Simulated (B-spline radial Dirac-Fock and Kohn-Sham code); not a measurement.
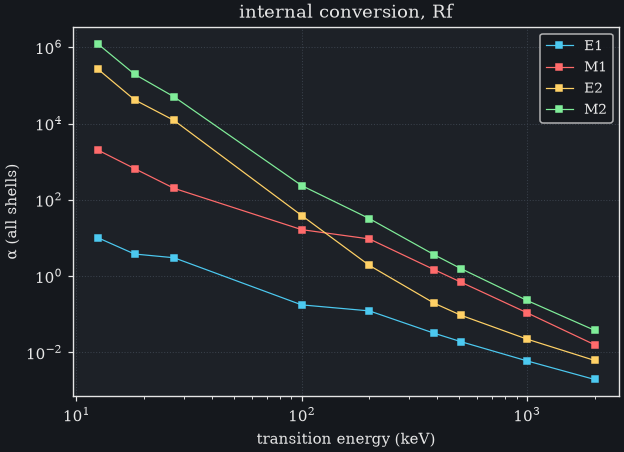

Total internal conversion coefficients against transition energy, at the marked points and joined by straight lines (also across edges). The total sums all shells and leaves out internal pair formation. The figure is for rutherfordium (Z = 104). The calculation used a Dirac–Hartree–Slater potential of the neutral atom, no hole, surface-current nucleus (a B-spline radial code).

How do the multipoles rank at 18.1 keV?

Answer. M2 (197000), E2 (42000), M1 (661), E1 (3.80).

Above what energy does an E1 transition emit more photons than conversion electrons?

Answer. Between 27.1 and 100 keV, where α drops through 1.
